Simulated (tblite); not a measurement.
Frequency calculation, with input and output: C₅H₁₁BCl₂Si

System: C₅H₁₁BCl₂Si.
Method: GFN2-xTB harmonic vibrations, gas phase (tblite 0.8.0).

It belongs to a series of runs on one base structure; here: H on C replaced by BCl2.

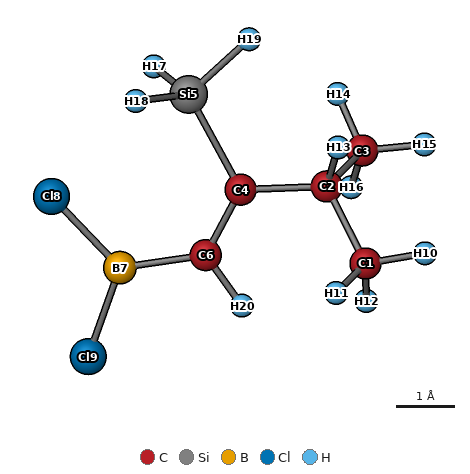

**Figure 1.** The structure (ball-and-stick view, seen on its broad side; atoms are numbered from 1 in the order of the input). Bond lengths as drawn: B–C 1.53 Å, B–Cl 1.72 to 1.73 Å, C–C 1.35 to 1.53 Å, C–H 1.09 to 1.10 Å, C–Si 1.90 Å and H–Si 1.46 to 1.47 Å.

## Key numbers

```tsv
quantity	value
outcome	converged
total energy	−773.4130 eV
zero-point energy	91.6830 kcal/mol
hardware	1 CPU thread, shared host
wall time	2 s
peak memory	0.18 GiB
```

## The input
```
{"job": {"kind": "ir", "xc": "GFN2-xTB", "basis": "xTB"}, "charge": 0, "multiplicity": 1}
C     -1.871503    -0.917164    -0.897551
C     -1.109084     0.236240    -0.247424
C     -1.470011     0.335051     1.239538
C      0.393706     0.160184    -0.348032
Si     1.285222     1.832114    -0.168336
C      1.021809    -1.021536    -0.504754
B      2.529266    -1.278649    -0.586317
Cl     3.699917    -0.012799    -0.538409
Cl     3.115614    -2.898702    -0.737612
H     -2.932844    -0.679478    -0.921501
H     -1.532126    -1.078407    -1.918268
H     -1.750459    -1.840294    -0.335939
H     -1.427502     1.164925    -0.734257
H     -0.980595     1.191317     1.697411
H     -2.545875     0.440981     1.359517
H     -1.147870    -0.564384     1.760234
H      2.117446     1.853487     1.031370
H      1.981769     2.169969    -1.406211
H      0.217183     2.826589     0.016484
H      0.400789    -1.908766    -0.582371
```

The first line tells a small driver script what to run in tblite; the rest is the geometry in Å.

Command:
```bash
OMP_NUM_THREADS=1 python <driver script> task.json out
```

## What the program printed
```
mode    cm-1     km/mol
  1      20.9      0.01
  2      64.3      0.08
  3      92.2      0.32
  4     102.9      3.40
  5     173.7      3.06
  6     195.2      5.34
  7     219.4      0.36
  8     222.7      0.90
  9     261.3      0.27
 10     267.3      0.97
 11     286.0      0.81
 12     319.5      1.41
 13     406.8      3.85
 14     420.8      7.88
 15     442.3     16.46
 16     482.6      3.38
 17     553.4     13.20
 18     585.3     77.79
 19     605.5     66.66
 20     684.6      1.69
 21     743.9    211.59
 22     758.5    194.62
 23     825.4    308.81
 24     849.5    107.42
 25     878.5     30.09
 26     909.8      5.09
 27     943.2      5.78
 28     983.5      5.98
 29    1020.2     22.91
 30    1069.9     67.63
 31    1137.6     59.09
 32    1140.2     53.66
 33    1198.0     14.91
 34    1273.8      1.15
 35    1304.9     25.61
 36    1356.7      3.23
 37    1400.6      6.33
 38    1414.7      2.84
 39    1490.4      3.32
 40    1494.1      1.37
 41    1503.8      2.34
 42    1513.0      3.97
 43    1594.2    165.58
 44    2198.8    457.66
 45    2279.1     86.94
 46    2293.1    323.36
 47    2920.5     32.28
 48    3024.2     17.21
 49    3028.1      0.66
 50    3030.2     13.46
 51    3031.9     80.09
 52    3037.1     44.24
 53    3038.3     18.07
 54    3041.1     42.54
```

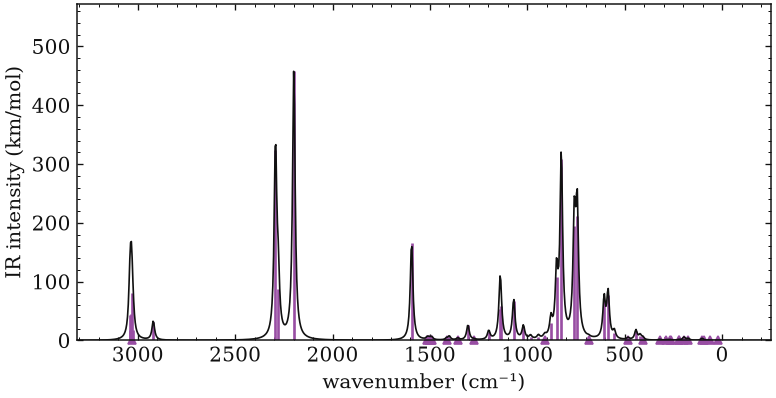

**Figure 2.** Harmonic infrared spectrum, unscaled: sticks (degenerate modes added up, dark ones marked on the axis) with a Lorentzian envelope of 16 cm⁻¹ full width, scaled to the tallest stick. 54 modes from 21 to 3041 cm⁻¹, none imaginary. The strongest line is at 2199 cm⁻¹ (458 km/mol).

Hardware used: one thread of Arm Neoverse N1. The machine was shared with other jobs.
